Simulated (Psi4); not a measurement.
# HSE06/cc-pVDZ run of C4H6 (2-butyne)

Aim: the vertical singlet–triplet gap of C4H6 (2-butyne) at HSE06/cc-pVDZ, from 2 runs. The job is set up through a QCSchema input.

The calculation is run with Psi4 1.11.

1 further run of the same task is left out (set aside as unsound or not needed).

**1. Starting point**

C4H6 has 10 atoms, charge 0, and is taken as a singlet. As SMILES, `CC#CC`. The shape is that of a PBE0-D4/def2-TZVP optimisation.

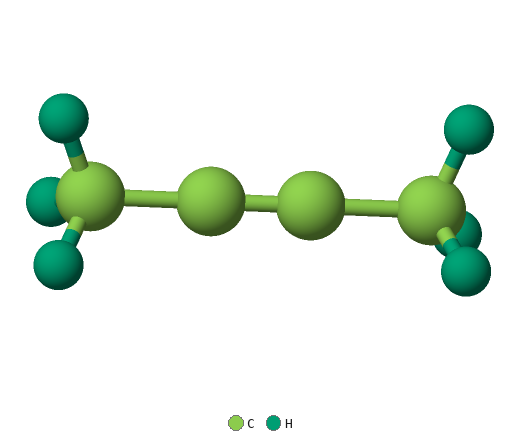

The structure, seen from a chosen angle (carbon green, hydrogen teal).

**2. Energy and forces at HSE06/cc-pVDZ**

File input.json:

```json
{
 "schema_name": "qcschema_input",
 "schema_version": 1,
 "molecule": {
  "schema_name": "qcschema_molecule",
  "schema_version": 2,
  "symbols": ["C", "C", "C", "C", "H", "H", "H", "H", "H", "H"],
  "geometry": [-1.8678053, 2.28902525, -2.490848, -0.53649325, 0.66329387, -0.72867839, 0.56653989, -0.68313599, 0.73037915, 1.89936373, -2.30830046, 2.49198184, -2.93965796, 1.17767732, -3.86297814, -3.19609379, 3.52509511, -1.50384405, -0.55047722, 3.48597778, -3.53870114, 3.93629952, -2.25860066, 2.15353189, 1.56885063, -1.71813899, 4.44369098, 1.27651, -4.26945823, 2.31113505],
  "molecular_charge": 0,
  "molecular_multiplicity": 1,
  "fix_symmetry": "c1",
  "fix_com": true,
  "fix_orientation": true
 },
 "driver": "gradient",
 "model": {
  "method": "hse06",
  "basis": "cc-pVDZ"
 },
 "keywords": {
  "puream": true,
  "e_convergence": 1e-09,
  "d_convergence": 1e-08,
  "scf_type": "pk",
  "dft_radial_points": 99,
  "dft_spherical_points": 590
 }
}
```

On the command line:

```console
$ psi4 --qcschema input.json -n 1 --memory 1600MB
```

stdout:

```text
[...]
  Running in c1 symmetry.
[...]
  Nuclear repulsion =  100.368215853075242
[...]
  Multiplicity = 1
[...]
  Nalpha       = 15
  Nbeta        = 15
[...]
    Number of basis functions: 86
[...]
   @RKS iter   1:  -155.47094495286015   -3.19368e-01   8.62897e-03 ADIIS/DIIS
[...]
   @RKS iter  10:  -155.79862905542285    2.28226e-11   1.16313e-09 DIIS
[...]
    Orbital Energies [Eh]
    ---------------------
    Doubly Occupied:
       1A    -10.230786     2A    -10.230767     3A    -10.202535
       4A    -10.200055     5A     -0.788831     6A     -0.748898
       7A     -0.669152     8A     -0.475876     9A     -0.428761
      10A     -0.425481    11A     -0.425463    12A     -0.411882
      13A     -0.411862    14A     -0.241352    15A     -0.241349
[...]
  @RKS Final Energy:  -155.79862905542285
   => Energetics <=
    Nuclear Repulsion Energy =            100.3682158530752417
    One-Electron Energy =                -406.7227679595417840
    Two-Electron Energy =                 169.0330153205045463
    DFT Exchange-Correlation Energy =     -18.4770922694608650
    Empirical Dispersion Energy =           0.0000000000000000
    VV10 Nonlocal Energy =                  0.0000000000000000
    Total Energy =                       -155.7986290554228503
[...]
 Multipole Moments:
 ------------------------------------------------------------------------------------
     Multipole            Electronic (a.u.)      Nuclear  (a.u.)        Total (a.u.)
 ------------------------------------------------------------------------------------
 L = 1.  Multiply by 2.5417464519 to convert [e a0] to [Debye]
 Dipole X            :         -0.4647508            0.4650616            0.0003108
 Dipole Y            :          0.2922806           -0.2921517            0.0001289
 Dipole Z            :         -0.0199667            0.0198422           -0.0001245
 Magnitude           :                                                    0.0003588
[...]
  -Total Gradient:
     Atom            X                  Y                   Z
    ------   -----------------  -----------------  -----------------
       1       -0.001595361590     0.002050979120    -0.002179709644
       2        0.009905608179    -0.012107475981     0.013123929683
       3       -0.009933995649     0.012098200116    -0.013124883243
       4        0.001707666986    -0.001993583240     0.002160552709
       5        0.002957343590     0.002550601990     0.003792503052
       6        0.003618850277    -0.003441124731    -0.002227325810
       7       -0.003166444580    -0.003350035731     0.002991931939
       8       -0.005457863660     0.000155099093     0.000567658495
       9        0.000618912044    -0.001223553453    -0.005266373180
      10        0.001345480207     0.005261001462     0.000161777315
[...]
```

Wall time 51 s (1 thread of Intel Xeon Platinum 8488C (Sapphire Rapids), shared host); peak memory 0.97 GiB.

**3. The triplet, same level**

File job.json:

```json
{
 "schema_name": "qcschema_input",
 "schema_version": 1,
 "molecule": {
  "schema_name": "qcschema_molecule",
  "schema_version": 2,
  "symbols": ["C", "C", "C", "C", "H", "H", "H", "H", "H", "H"],
  "geometry": [-1.8678053, 2.28902525, -2.490848, -0.53649325, 0.66329387, -0.72867839, 0.56653989, -0.68313599, 0.73037915, 1.89936373, -2.30830046, 2.49198184, -2.93965796, 1.17767732, -3.86297814, -3.19609379, 3.52509511, -1.50384405, -0.55047722, 3.48597778, -3.53870114, 3.93629952, -2.25860066, 2.15353189, 1.56885063, -1.71813899, 4.44369098, 1.27651, -4.26945823, 2.31113505],
  "molecular_charge": 0,
  "molecular_multiplicity": 3,
  "fix_symmetry": "c1",
  "fix_com": true,
  "fix_orientation": true
 },
 "driver": "gradient",
 "model": {
  "method": "hse06",
  "basis": "cc-pVDZ"
 },
 "keywords": {
  "reference": "uks",
  "puream": true,
  "e_convergence": 1e-09,
  "d_convergence": 1e-08,
  "scf_type": "pk",
  "dft_radial_points": 99,
  "dft_spherical_points": 590,
  "maxiter": 100,
  "scf_properties": ["WIBERG_LOWDIN_INDICES", "DIPOLE", "QUADRUPOLE"]
 }
}
```

On the command line:

```console
$ psi4 --qcschema job.json -n 1 --memory 1600MB
```

stdout (excerpt; [...] marks lines left out):

```text
[...]
  Running in c1 symmetry.
[...]
  Nuclear repulsion =  100.368215853075242
[...]
  Multiplicity = 3
[...]
  Nalpha       = 16
  Nbeta        = 14
[...]
    Number of basis functions: 86
[...]
   @UKS iter   1:  -155.23686353965840   -8.52862e-02   8.49040e-03 DIIS/ADIIS
[...]
   @UKS iter  55:  -155.58933553239919   -5.62466e-11   3.66306e-10 DIIS
[...]
   @S^2 Observed:                2.007892576E+00
[...]
    Orbital Energies [Eh]
    ---------------------
    Alpha Occupied:
       1A    -10.232232     2A    -10.232214     3A    -10.219623
       4A    -10.217228     5A     -0.823897     6A     -0.751998
       7A     -0.694988     8A     -0.487298     9A     -0.445709
      10A     -0.438306    11A     -0.429458    12A     -0.417843
      13A     -0.411744    14A     -0.310158    15A     -0.268348
      16A     -0.038139
    Alpha Virtual:
      17A      0.041615    18A      0.069837    19A      0.074058
      20A      0.127344    21A      0.131273    22A      0.152749
      23A      0.163603    24A      0.189846    25A      0.242104
[...]
  @UKS Final Energy:  -155.58933553239919
   => Energetics <=
    Nuclear Repulsion Energy =            100.3682158530752417
    One-Electron Energy =                -406.2741993471016713
    Two-Electron Energy =                 168.8235381127495032
    DFT Exchange-Correlation Energy =     -18.5068901511222634
    Empirical Dispersion Energy =           0.0000000000000000
    VV10 Nonlocal Energy =                  0.0000000000000000
    Total Energy =                       -155.5893355323991898
[...]
 Multipole Moments:
[...]
  -Total Gradient:
     Atom            X                  Y                   Z
    ------   -----------------  -----------------  -----------------
       1       -0.019880956317     0.021377931545    -0.015903158904
       2        0.124180937255    -0.155594912394     0.173721535175
       3       -0.128612081672     0.160747668235    -0.165637504811
       4        0.014558831451    -0.014905439297     0.025913592769
       5        0.007476673744     0.003202455878     0.005608872635
       6        0.015014734545    -0.014486260139    -0.002630671159
       7       -0.003891078420    -0.006167529759     0.002826904115
       8       -0.010083139331    -0.000662466330    -0.001749054815
       9       -0.001799183576    -0.000249535772    -0.020852309915
      10        0.003035641640     0.006738062352    -0.001298131861
[...]
```

Run time: 4.1 min. Hardware: 1 thread of Intel Xeon Platinum 8488C (Sapphire Rapids), shared host; peak memory 0.98 GiB.

**4. Results**

Level: HSE06/cc-pVDZ.

| quantity | value |
| --- | --- |
| singlet: total energy | -155.79863 Eh |
| singlet: dipole moment | 0.00 D |
| singlet: HOMO energy | -6.57 eV |
| singlet: LUMO energy | 1.54 eV |
| singlet: HOMO–LUMO gap | 8.11 eV |
| singlet: largest force on an atom | 1.050 eV/Å |
| triplet: total energy | -155.58934 Eh |
| triplet: dipole moment | 0.19 D |
| triplet: HOMO energy (highest over α and β) | -1.04 eV |
| triplet: ⟨S²⟩ | 2.008 |
| triplet: largest force on an atom | 13.587 eV/Å |
| vertical energy of the triplet above the singlet | 5.695 eV |

What this shows: At this shape the triplet lies 5.70 eV (550 kJ/mol) above the singlet. The largest force (singlet) is 1.05 eV/Å: the shape isn't a stationary point for this species at this level.
